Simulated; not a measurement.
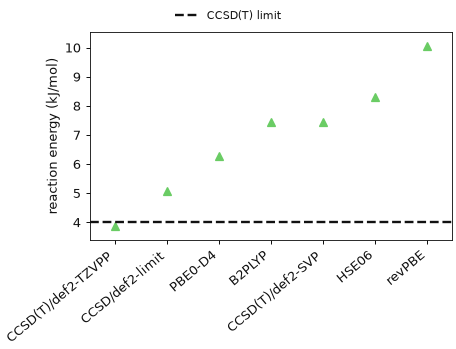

Electronic reaction energy of CH₆FNSi (FCN[SiH3]) + CH₆BN (BNC) → CH₈BNSi (BN(C)[SiH3]) + CH₄FN (NCF) (SMILES in brackets) at several levels (functionals in def2-TZVPP unless a basis is named), isolated molecules at PBE0-D4 triple-zeta geometries, minima by their frequencies, no zero-point or thermal terms. The line is frozen-core CCSD(T) at the basis limit (MP2 extrapolated from triple and quadruple zeta, plus CCSD(T) less MP2 in a smaller set). B2PLYP holds a correlation term that converges slowly with the basis, so part of the distance to the limit is basis error. No dispersion term is added to B2PLYP, HSE06 and revPBE. The distance of CCSD(T)/def2-TZVPP and CCSD(T)/def2-SVP to the limit includes basis error.

Question: What do zero-point energy and temperature add?

Answer: Zero-point change −0.2 kJ/mol; at 298.15 K and 1 bar the CCSD(T) limit plus thermal terms gives an enthalpy of reaction of 3.6 and a free energy of 4.9 kJ/mol (harmonic PBE0-D4 modes, ideal gas).

Question: Give the values.

Answer:
| level | kJ/mol | less CCSD(T) limit |
| --- | --- | --- |
| CCSD(T)/def2-TZVPP | 3.9 | −0.1 |
| CCSD/def2-limit | 5.1 | 1.1 |
| PBE0-D4 | 6.3 | 2.3 |
| B2PLYP | 7.4 | 3.4 |
| CCSD(T)/def2-SVP | 7.5 | 3.4 |
| HSE06 | 8.3 | 4.3 |
| revPBE | 10.0 | 6.0 |
| CCSD(T) limit | 4.0 | 0.0 |

Known limits of this run: one conformer of each flexible molecule.
